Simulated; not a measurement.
# The stack of 1T-HfSTe under silicene, shifted by a third of the diagonal under a gate, part 2 of 4

How does the stack of 1T-HfSTe under silicene, shifted by a third of the diagonal take up charge from its gate?

Plane-wave DFT, PBEsol-D3(BJ), built-in PAW.

So far. Step 2 (Relaxing the slab): The lattice constant a goes from 3.838 to 3.763 Å.

**3. Gated layer, added electrons 0, start network**

The slab is cut off from its images along the normal. A charged sheet stands for each gate, the layer takes the opposite charge, and a barrier ahead of the sheet keeps electrons from leaking to it. The uncharged case sets the zero; a dense mesh is needed because few carriers fill a small part of the zone.

The cell differs from the one that the last finished run ended in (c 44.829 → 43.356 Å).

File input.yaml:

```yaml
crystal:
  lattice:
    - [3.7629441638, 0.0, 0.0]
    - [-1.8814720819, 3.2588052389, 0.0]
    - [0.0, 0.0, 43.3564439149]
  atoms:
    - { symbol: Te, position: [0.6666666667, 0.3333333333, 0.4255422801] }
    - { symbol: Hf, position: [0.0, 0.0, 0.4689434234] }
    - { symbol: S, position: [0.3333333333, 0.6666666667, 0.4982328615] }
    - { symbol: Si, position: [0.0, 0.0, 0.5608697805] }
    - { symbol: Si, position: [0.6666666667, 0.3333333333, 0.5744577199] }
  periodic: [true, true, false]
  symmetry: { detect: true }
kpoints:
  mp_grid: { grid: [54, 54, 1] }
  band_path:
    path: [[0, 0, 0], [0.5, 0, 0], [0.33333333, 0.33333333, 0], [0, 0, 0]]
    npoints: 16
hamiltonian:
  xc: pbesol
  dispersion: d3bj
scf:
  occupations: { method: fermi_dirac, width: 0.05 }
  convergence: { dr2_threshold: 1.0e-10 }
output:
  forces: true
  eigenvalues: true
  dos: { projected: true, e_range: [-3, 3], de: 0.01 }
  write_potential: true
  write_density: true
  volumetric_format: npy
  elf: true
external_charges:
  - { charge: 0, barrier: 10, axis: 3, height: 27.906, sigma: 0.25 }
```

The run is started by

```bash
$ dft run input.yaml --threads 4 --pin off --max-ram 12288MiB --backend cpu --events-out ev --progress --plain --runs-dir out
```

Numbers of over 12 decimals in the logs are rounded to 6 here.

Output:

```text
[...]
Crystal: 5 atoms, lattice volume = 531.667 Å³
Basis set: ecut = 420 eV, 10465 PW (Γ), exchange–correlation on 54×54×600 points (8 copies of the dense FFT grid, shifted against one another)
Bands: 34, of which v1, the nominal top of the filled ones, is band 28 counted from 1 (27 counted from 0)
Symmetry: 6 space group operations
[...]
k-points: 271 of 2916 (time reversal used)
[...]
SCF iter   1: F=—  HF=-24630.921581 eV  |F-HF|=—  |Δ(HF+E_count)|=         —  Δρ=2.55e-3  dr2=1.85e-1  ethr=1.77e-3  ⟨swp⟩=16.3  Hψ=72199  notcnv=0
[...]
SCF iter  12: F=-24630.901810 eV  HF=-24630.901810 eV  |F-HF|=1.12e-9  |Δ(HF+E_count)|=   2.46e-9  Δρ=6.68e-8  dr2=2.27e-11  ethr=1.00e-12  ⟨swp⟩=20.2  Hψ=80343  notcnv=0
SCF 1 converged in 12 iterations: F = -24630.901810 eV  dr2 = 2.27e-11
[...]
NSCF: frozen V_eff on 49 k-points
[...]
SCF converged after 12 iterations
Free energy (F): -24630.901810 eV
[...]
Internal energy: -24630.895428 eV  (E = F + TS)
E sigma→0 (E₀):  -24630.898619 eV
Entropy (-TS):   -0.006382 eV (-1.276 meV/atom)
Fermi energy:    -4.637241 eV
[...]
--- Forces (eV/Å), atoms and charges each counted from 1 ---
  atom   1  Te     0.00000000     0.00000000    -0.00084650
  atom   2  Hf     0.00000000    -0.00000000    -0.01708238
  atom   3  S      0.00000000    -0.00000000     0.01462362
  atom   4  Si     0.00000000     0.00000000    -0.00739844
  atom   5  Si     0.00000000    -0.00000000    -0.04008068
  external charge   1     0.00000000     0.00000000     0.05078283
  max |Σ_I F_I| component, the external charges' with the atoms': 1.55e-6 eV/Å
--- Band table (eV; the first three rows and the last of 271) ---
  k-point 0: bands = [... 24 lower, -5.4323, -5.4323, -4.4229, -4.4229, -3.8889, -3.8889, -3.1131, -1.9530, ... 2 higher]
  k-point 1: bands = [... 24 lower, -5.4693, -5.4415, -4.4866, -4.4548, -3.8654, -3.8551, -3.0948, -1.9420, ... 2 higher]
  k-point 2: bands = [... 24 lower, -5.5751, -5.4684, -4.6431, -4.5333, -3.8254, -3.7712, -3.0438, -1.9210, ... 2 higher]
  k-point 270: bands = [... 24 lower, -7.7327, -7.5589, -7.1247, -4.8378, -4.6863, -2.8774, -2.8695, -2.5626, ... 2 higher]
```

The job ended after 3.2 min (4 threads of Arm Neoverse V2, shared host; peak memory 3.4 GiB; 13 min of CPU time).

Numbers from this step:

```yaml
energy_at_zero_smearing: -24630.8986 eV
potential_beyond_the_upper_barrier_and_gate_less_the_barrier_from_the_fermi_level: 4.538 eV
```

Running mean over a fixed 2.7 Å (it still follows the layers) of the planar mean; beyond a gate it holds the 10 eV model barrier. Table of electron's electrostatic potential energy less the Fermi level by z:

```
z (Å)  electron's electrostatic potential energy less the Fermi level (eV)
    5                                                                 4.74
   10                                                                 4.74
   15                                                                 4.72
   20                                                                -6.88
   25                                                                -5.82
   30                                                                 14.5
   35                                                                 14.5
```

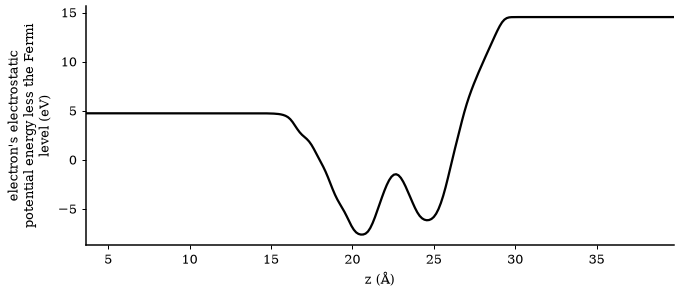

Electron's electrostatic potential energy less the Fermi level against z.

The density of states has structure finer than the step of the table below, so its rows give means over 0.25 eV, whole bins alone (the curve runs from -3 to 1.99 eV). Peaks (eV: height): -2.440: 5.32, -2.280: 10.7, -1.660: 5.08, -1.380: 4.91, 0.560: 5.26, 0.680: 5.88, 1.710: 5.52.

The density of states by energy, zero at the Fermi level; means over each step:

| energy (eV) | density of states (states/eV a cell) |
| --- | --- |
| -2.75 | 1.85 |
| -2.50 | 2.91 |
| -2.25 | 5.53 |
| -2.00 | 4.06 |
| -1.75 | 2.84 |
| -1.50 | 3.96 |
| -1.25 | 4.05 |
| -1.00 | 2.59 |
| -0.75 | 1.39 |
| -0.50 | 0.759 |
| -0.25 | 0.377 |
| 0.00 | 0.762 |
| 0.25 | 1.83 |
| 0.50 | 2.95 |
| 0.75 | 3.18 |
| 1.00 | 1.46 |
| 1.25 | 1.76 |
| 1.50 | 2.45 |
| 1.75 | 3.63 |

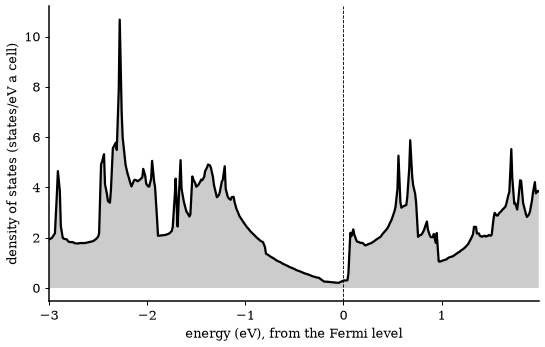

Density of states against energy.

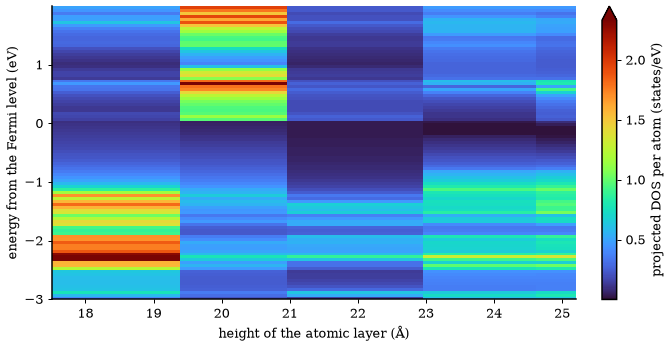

Projected DOS per atom over height of the atomic layer and energy from the Fermi level. Layers: Te Hf S Si Si from below.

The electronic bands at the labelled points (eV, zero at the Fermi level):

| point | band 25 | band 26 | band 27 | band 28 | band 29 | band 30 | band 31 | band 32 |
| --- | --- | --- | --- | --- | --- | --- | --- | --- |
| Γ | -0.80 | -0.80 | 0.21 | 0.21 | 0.75 | 0.75 | 1.52 | 2.68 |
| M | -2.32 | -2.30 | -1.22 | -1.13 | 0.09 | 0.68 | 1.51 | 2.55 |
| K | -3.10 | -2.92 | -2.49 | -0.20 | -0.05 | 1.76 | 1.77 | 2.07 |
| Γ | -0.80 | -0.80 | 0.21 | 0.21 | 0.75 | 0.75 | 1.52 | 2.68 |

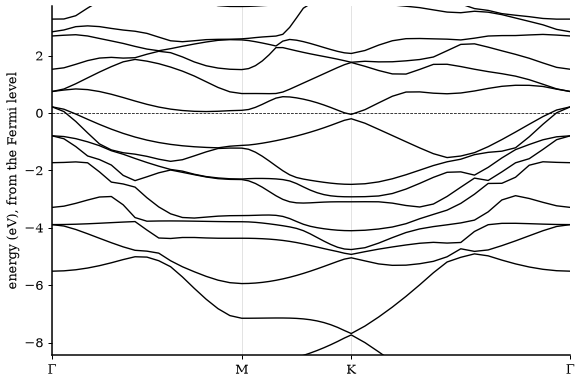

Electronic bands along the path.

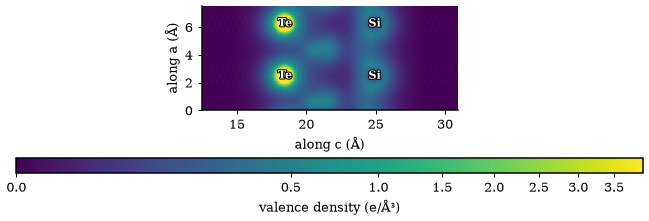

Valence density in the ca plane at fractional y = 0.333, with atoms of Te and Si within 0.2 Å of it. It is the smooth field of the valence electrons, not physical close to the nuclei. The colour scale is stretched toward low values. The far vacuum is left out of the map.

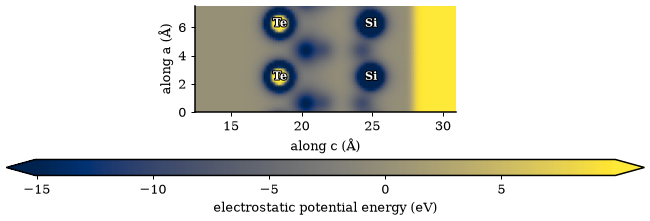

Electrostatic potential energy in the ca plane at fractional y = 0.333, with atoms of Te and Si within 0.2 Å of it. With pseudopotentials it is smooth inside the atoms' cores, unlike the true potential. The far vacuum is left out of the map.

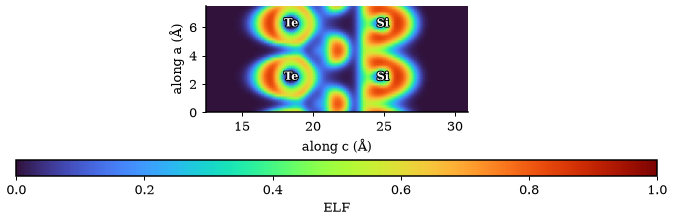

ELF in the ca plane at fractional y = 0.333, with atoms of Te and Si within 0.2 Å of it. It is the smooth field of the valence electrons, not physical close to the nuclei. The far vacuum is left out of the map.

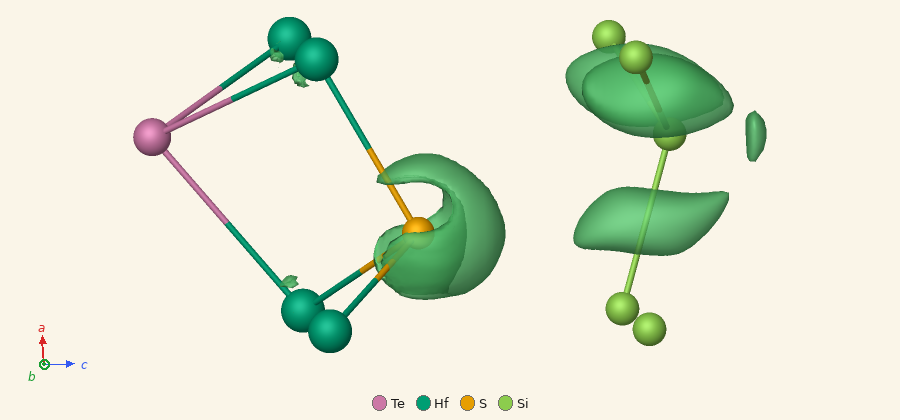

Surface of ELF = 0.85. Bonds to atoms that aren't drawn are left out.

There is no gap.

**4. Gated layer, added electrons 0.5×10¹³ per cm²**

input.yaml: that of step 3 with these lines changed.

```diff
@@ -13,2 +13,3 @@
   symmetry: { detect: true }
+total_charge: -0.006131
 kpoints:
@@ -27,3 +28,2 @@
   eigenvalues: true
-  dos: { projected: true, e_range: [-3, 3], de: 0.01 }
   write_potential: true
@@ -31,4 +31,4 @@
   volumetric_format: npy
-  elf: true
 external_charges:
   - { charge: 0, barrier: 10, axis: 3, height: 27.906, sigma: 0.25 }
+  - { charge: 0.006131, axis: 3, height: 29.406, sigma: 0.42 }
```

Output:

```text
[...]
Crystal: 5 atoms, lattice volume = 531.667 Å³
Basis set: ecut = 420 eV, 10465 PW (Γ), exchange–correlation on 54×54×600 points (8 copies of the dense FFT grid, shifted against one another)
Bands: 34, of which v1, the nominal top of the filled ones, is band 28 counted from 1 (27 counted from 0)
Symmetry: 6 space group operations
[...]
k-points: 271 of 2916 (time reversal used)
[...]
SCF iter   1: F=—  HF=-24631.816794 eV  |F-HF|=—  |Δ(HF+E_count)|=         —  Δρ=1.95e-2  dr2=2.80e0  ethr=3.10e-3  ⟨swp⟩=16.3  Hψ=70499  notcnv=0
[...]
SCF iter  13: F=-24630.928760 eV  HF=-24630.928760 eV  |F-HF|=1.86e-9  |Δ(HF+E_count)|=   3.24e-9  Δρ=8.63e-8  dr2=3.62e-11  ethr=1.00e-12  ⟨swp⟩=18.4  Hψ=90825  notcnv=0
SCF 1 converged in 13 iterations: F = -24630.928760 eV  dr2 = 3.62e-11
[...]
SCF converged after 13 iterations
Free energy (F): -24630.928760 eV
[...]
Internal energy: -24630.921935 eV  (E = F + TS)
E sigma→0 (E₀):  -24630.925348 eV
Entropy (-TS):   -0.006825 eV (-1.365 meV/atom)
Fermi energy:    -4.482965 eV
[...]
--- Forces (eV/Å), atoms and charges each counted from 1 ---
  atom   1  Te     0.00000000     0.00000000     0.00209713
  atom   2  Hf     0.00000000    -0.00000000    -0.02736042
  atom   3  S      0.00000000    -0.00000000     0.02275909
  atom   4  Si     0.00000000     0.00000000    -0.00874783
  atom   5  Si     0.00000000    -0.00000000    -0.04110638
  external charge   1     0.00000000     0.00000000     0.05263356
  external charge   2     0.00000000     0.00000000    -0.00027668
  max |Σ_I F_I| component, the external charges' with the atoms': 1.53e-6 eV/Å
--- Band table (eV; the first three rows and the last of 271) ---
  k-point 0: bands = [... 24 lower, -5.2955, -5.2955, -4.2719, -4.2719, -3.7379, -3.7379, -2.9636, -1.8207, ... 2 higher]
  k-point 1: bands = [... 24 lower, -5.3325, -5.3047, -4.3355, -4.3038, -3.7144, -3.7041, -2.9453, -1.8100, ... 2 higher]
  k-point 2: bands = [... 24 lower, -5.4384, -5.3316, -4.4921, -4.3822, -3.6744, -3.6201, -2.8944, -1.7898, ... 2 higher]
  k-point 270: bands = [... 24 lower, -7.5821, -7.4111, -6.9736, -4.7009, -4.5561, -2.7265, -2.7221, -2.4123, ... 2 higher]
```

It took 3.4 min on 4 threads; peak memory 3.3 GiB; 14 min of CPU time.

Numbers from this step:

```yaml
energy_at_zero_smearing: -24630.9253 eV
potential_beyond_the_upper_barrier_and_gate_less_the_barrier_from_the_fermi_level: 4.233 eV
```

The electronic bands at the labelled points (eV, zero at the Fermi level):

```
point  band 25  band 26  band 27  band 28  band 29  band 30  band 31  band 32
    Γ    -0.81    -0.81     0.21     0.21     0.75     0.75     1.52     2.66
    M    -2.32    -2.32    -1.23    -1.15     0.09     0.65     1.49     2.54
    K    -3.10    -2.93    -2.49    -0.22    -0.07     1.76     1.76     2.07
    Γ    -0.81    -0.81     0.21     0.21     0.75     0.75     1.52     2.66
```

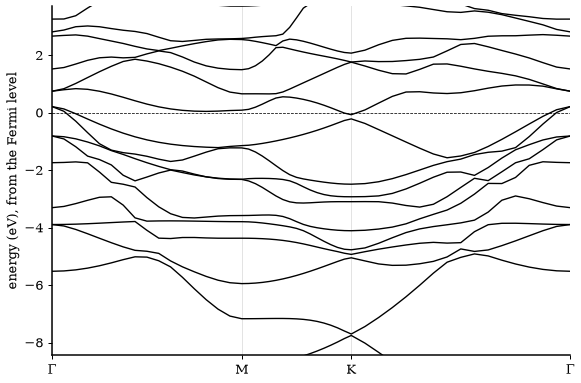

Electronic bands along the path.

Against the uncharged case this takes +0.30 V.

**5. Gated layer, added electrons -0.5×10¹³ per cm²**

input.yaml: that of step 4 with these lines changed.

```diff
@@ -13,3 +13,3 @@
   symmetry: { detect: true }
-total_charge: -0.006131
+total_charge: 0.006131
 kpoints:
@@ -33,2 +33,2 @@
   - { charge: 0, barrier: 10, axis: 3, height: 27.906, sigma: 0.25 }
-  - { charge: 0.006131, axis: 3, height: 29.406, sigma: 0.42 }
+  - { charge: -0.006131, axis: 3, height: 29.406, sigma: 0.42 }
```

Output:

```text
[...]
Crystal: 5 atoms, lattice volume = 531.667 Å³
Basis set: ecut = 420 eV, 10465 PW (Γ), exchange–correlation on 54×54×600 points (8 copies of the dense FFT grid, shifted against one another)
Bands: 34, of which v1, the nominal top of the filled ones, is band 28 counted from 1 (27 counted from 0)
Symmetry: 6 space group operations
[...]
k-points: 271 of 2916 (time reversal used)
[...]
--- Band table (eV; the first three rows and the last of 271) ---
  k-point 0: bands = [... 24 lower, -5.5690, -5.5690, -4.5749, -4.5749, -4.0407, -4.0407, -3.2634, -2.0861, ... 2 higher]
  k-point 1: bands = [... 24 lower, -5.6060, -5.5782, -4.6385, -4.6067, -4.0172, -4.0070, -3.2451, -2.0746, ... 2 higher]
  k-point 2: bands = [... 24 lower, -5.7118, -5.6051, -4.7950, -4.6852, -3.9772, -3.9230, -3.1940, -2.0530, ... 2 higher]
  k-point 270: bands = [... 24 lower, -7.8841, -7.7073, -7.2768, -4.9749, -4.8166, -3.0291, -3.0175, -2.7137, ... 2 higher]
[key lines of the parts left out:]
SCF converged after 14 iterations
Free energy (F): -24630.873114 eV
Fermi energy:    -4.793132 eV
```

Wall time 3.7 min (4 threads); peak memory 3.4 GiB; 15 min of CPU time.

The electronic bands at the labelled points (eV, zero at the Fermi level):

```csv
point,band 25,band 26,band 27,band 28,band 29,band 30,band 31,band 32
Γ,-0.78,-0.78,0.22,0.22,0.75,0.75,1.53,2.71
M,-2.31,-2.28,-1.22,-1.11,0.10,0.70,1.53,2.55
K,-3.09,-2.91,-2.48,-0.18,-0.02,1.76,1.78,2.08
Γ,-0.78,-0.78,0.22,0.22,0.75,0.75,1.53,2.71
```

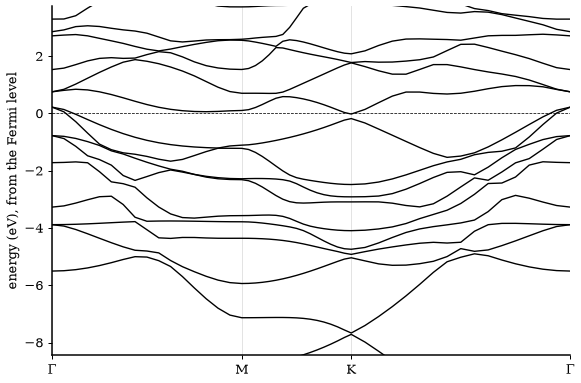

Electronic bands along the path.

Against the uncharged case this takes -0.31 V.

**6. Gated layer, added electrons 2×10¹³ per cm²**

input.yaml: that of step 5 with these lines changed.

```diff
@@ -13,3 +13,3 @@
   symmetry: { detect: true }
-total_charge: 0.006131
+total_charge: -0.024525
 kpoints:
@@ -33,2 +33,2 @@
   - { charge: 0, barrier: 10, axis: 3, height: 27.906, sigma: 0.25 }
-  - { charge: -0.006131, axis: 3, height: 29.406, sigma: 0.42 }
+  - { charge: 0.024525, axis: 3, height: 29.406, sigma: 0.42 }
```

Output:

```text
[...]
Crystal: 5 atoms, lattice volume = 531.667 Å³
Basis set: ecut = 420 eV, 10465 PW (Γ), exchange–correlation on 54×54×600 points (8 copies of the dense FFT grid, shifted against one another)
Bands: 34, of which v1, the nominal top of the filled ones, is band 28 counted from 1 (27 counted from 0)
Symmetry: 6 space group operations
[...]
k-points: 271 of 2916 (time reversal used)
[...]
--- Band table (eV; the first three rows and the last of 271) ---
  k-point 0: bands = [... 24 lower, -4.8856, -4.8856, -3.8232, -3.8232, -3.2889, -3.2889, -2.5191, -1.4285, ... 2 higher]
  k-point 1: bands = [... 24 lower, -4.9226, -4.8947, -3.8869, -3.8551, -3.2654, -3.2552, -2.5010, -1.4192, ... 2 higher]
  k-point 2: bands = [... 24 lower, -5.0285, -4.9216, -4.0435, -3.9335, -3.2255, -3.1712, -2.4503, -1.4012, ... 2 higher]
  k-point 270: bands = [... 24 lower, -7.1348, -6.9711, -6.5246, -4.2914, -4.1658, -2.2833, -2.2779, -1.9656, ... 2 higher]
[key lines of the parts left out:]
SCF converged after 13 iterations
Free energy (F): -24630.999274 eV
Fermi energy:    -4.027542 eV
```

Run time: 3.4 min. Hardware: 4 threads; peak memory 3.3 GiB.

Electronic bands along the path, in eV, zero at the Fermi level:

```
point  band 25  band 26  band 27  band 28  band 29  band 30  band 31  band 32
    Γ    -0.86    -0.86     0.20     0.20     0.74     0.74     1.51     2.60
    M    -2.36    -2.33    -1.23    -1.20     0.07     0.59     1.45     2.54
    K    -3.11    -2.94    -2.50    -0.26    -0.14     1.74     1.75     2.06
    Γ    -0.86    -0.86     0.20     0.20     0.74     0.74     1.51     2.60
```

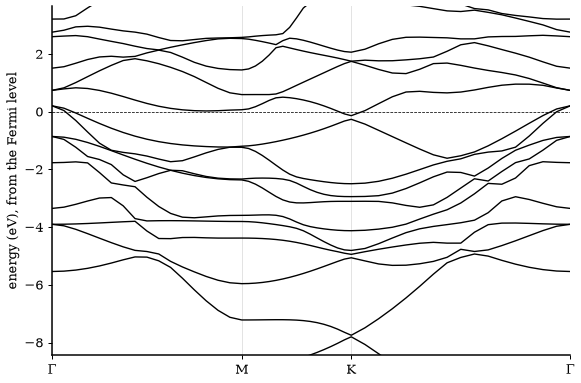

Electronic bands along the path.

Against the uncharged case this takes +1.21 V.

**7. Gated layer, added electrons -2×10¹³ per cm²**

input.yaml: that of step 6 with these lines changed.

```diff
@@ -13,3 +13,3 @@
   symmetry: { detect: true }
-total_charge: -0.024525
+total_charge: 0.024525
 kpoints:
@@ -33,2 +33,2 @@
   - { charge: 0, barrier: 10, axis: 3, height: 27.906, sigma: 0.25 }
-  - { charge: 0.024525, axis: 3, height: 29.406, sigma: 0.42 }
+  - { charge: -0.024525, axis: 3, height: 29.406, sigma: 0.42 }
```

Output:

```text
[...]
Crystal: 5 atoms, lattice volume = 531.667 Å³
Basis set: ecut = 420 eV, 10465 PW (Γ), exchange–correlation on 54×54×600 points (8 copies of the dense FFT grid, shifted against one another)
Bands: 34, of which v1, the nominal top of the filled ones, is band 28 counted from 1 (27 counted from 0)
Symmetry: 6 space group operations
[...]
k-points: 271 of 2916 (time reversal used)
[...]
--- Band table (eV; the first three rows and the last of 271) ---
  k-point 0: bands = [... 24 lower, -5.9778, -5.9778, -5.0371, -5.0371, -4.5018, -4.5018, -3.7197, -2.4887, ... 2 higher]
  k-point 1: bands = [... 24 lower, -6.0147, -5.9869, -5.1006, -5.0689, -4.4783, -4.4680, -3.7013, -2.4765, ... 2 higher]
  k-point 2: bands = [... 24 lower, -6.1206, -6.0140, -5.2570, -5.1473, -4.4382, -4.3841, -3.6500, -2.4534, ... 2 higher]
  k-point 270: bands = [... 24 lower, -8.3445, -8.1565, -7.7393, -5.3868, -5.2060, -3.4899, -3.4656, -3.1725, ... 2 higher]
[key lines of the parts left out:]
SCF converged after 14 iterations
Free energy (F): -24630.776369 eV
Fermi energy:    -5.274551 eV
```

It took 3.8 min on 4 threads; peak memory 3.4 GiB.

Against the uncharged case this takes -1.25 V.

[end of part 2 of 4]

[Logs are printed without paths, hosts, clocks, repeated set-up lines and the standing remarks that a program may print on its own settings, such as how far it seeks lower states.]

[Hosts, paths, dates, database ids (printed as entryN), source tags and the programs' standing remarks are cut or masked in the printed files.]

[Maps of the electrostatic potential energy from the program leave out the sawtooth potential of an applied field or a dipole correction, so their vacuum need not be flat; planar profiles and work functions include it.]
